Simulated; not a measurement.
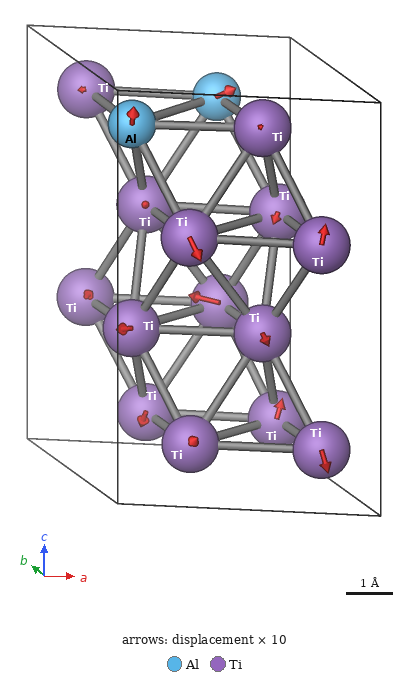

A relaxation of solid Ti7Al (a generated structure, set up in P1) (coarse preliminary run). The starting structure is drawn; red arrows show the displacements (the part carried along by the change of the cell is left out), magnified 10 times.

The picture is a ball-and-stick view of the cell of the calculation, seen slightly off an axis.

Case: elements placed on the hcp lattice with like neighbours.

Computed with an electronic-structure code, DFT PBE, scalar-relativistic, plane waves, PAW.

Input
```yaml
crystal:
  lattice:
    - [2.9221591, -5.06132802, 0.0]
    - [2.92215912, 5.06132802, 0.0]
    - [0.0, 0.0, 9.35090914]
  atoms:
    - { symbol: Al, position: [0.1705400455, 0.3365822268, 0.870849785] }
    - { symbol: Al, position: [0.6646707807, 0.8385558007, 0.8725429686] }
    - { symbol: Ti, position: [0.3354178435, 0.1715228709, 0.1275277471] }
    - { symbol: Ti, position: [0.3329756651, 0.1728203949, 0.6263472061] }
    - { symbol: Ti, position: [0.832078381, 0.1678420613, 0.1285187292] }
    - { symbol: Ti, position: [0.8318742476, 0.1648690174, 0.6242941195] }
    - { symbol: Ti, position: [0.3352648818, 0.663158355, 0.1270449136] }
    - { symbol: Ti, position: [0.3356621047, 0.6705385152, 0.6285303116] }
    - { symbol: Ti, position: [0.831422031, 0.6615251752, 0.1249708412] }
    - { symbol: Ti, position: [0.8401157775, 0.6710698626, 0.6240915732] }
    - { symbol: Ti, position: [0.6644577184, 0.3323971251, 0.3796686468] }
    - { symbol: Ti, position: [0.6667823092, 0.3374764843, 0.8753888007] }
    - { symbol: Ti, position: [0.1672591273, 0.3325806422, 0.3773594118] }
    - { symbol: Ti, position: [0.6733216613, 0.8314430008, 0.3753527474] }
    - { symbol: Ti, position: [0.1630432043, 0.8284961622, 0.3744934612] }
    - { symbol: Ti, position: [0.1687736145, 0.8381864686, 0.8756231493] }
  symmetry: { detect: false }
basis:
  ecutwfc: 420
kpoints:
  mp_grid: { grid: [3, 3, 2], shift: [0.0, 0.0, 0.5] }
hamiltonian:
  xc: pbe
scf:
  occupations: { method: gaussian, width: 0.1 }
  lower_state_search: "off"
output:
  forces: true
  stress: true
  eigenvalues: true
relax:
  adjacent_minimum: "off"
  f_tol: 0.04
  max_steps: 50
  cell: { stress_tol: 0.3 }
```

Launched with:
```bash
dft run input.yaml --threads 4 --pin off --max-ram 9216MiB --backend cpu --events-out ev --progress --plain --runs-dir out
```

### What did the optimiser do to the structure, and how much energy did it gain?

The largest move relative to the cell is that of Ti14, 0.086 Å along [−1 1 0]. By element the largest moves are Ti 0.086 Å, Al 0.066 Å. The drawn cell changes as follows: a 5.844 → 5.826 Å (−0.3 %), b 5.844 → 5.825 Å (−0.3 %), c 9.351 → 9.334 Å (−0.2 %), γ 120.0° → 119.8°; the volume changes by −0.6 %. Among the contacts that change: Ti14–Ti15 2.974 → 2.875 Å, Al1–Ti5 2.956 → 2.861 Å, Ti4–Ti15 2.930 → 2.846 Å, Al1–Ti4 2.820 → 2.902 Å. Within 0.06 Å the space group is P1 at the start and Pmm2 at the end; at a tighter tolerance it can be lower. Over 2 accepted moves (4 points after the start) the energy falls by 6.8 meV per atom. Largest force component: 0.37 eV/Å at the start, 0.02 eV/Å at the end. The pressure goes from −0.64 to −0.07 GPa. The line search rejected the trial step at point 1 of the run, counted from 0. At 1 point the geometry stayed and the basis and grid were re-selected for the new cell (energy shift of less than 0.05 meV per atom at most each time).

Cost: the PBE cell relaxation behind this (16 atoms in its input) took 50 s of wall time on 4 threads of Intel Xeon Platinum 8375C (Ice Lake), with a peak memory of 0.97 GiB. The host was shared, so the time is rough. The program was a development build.
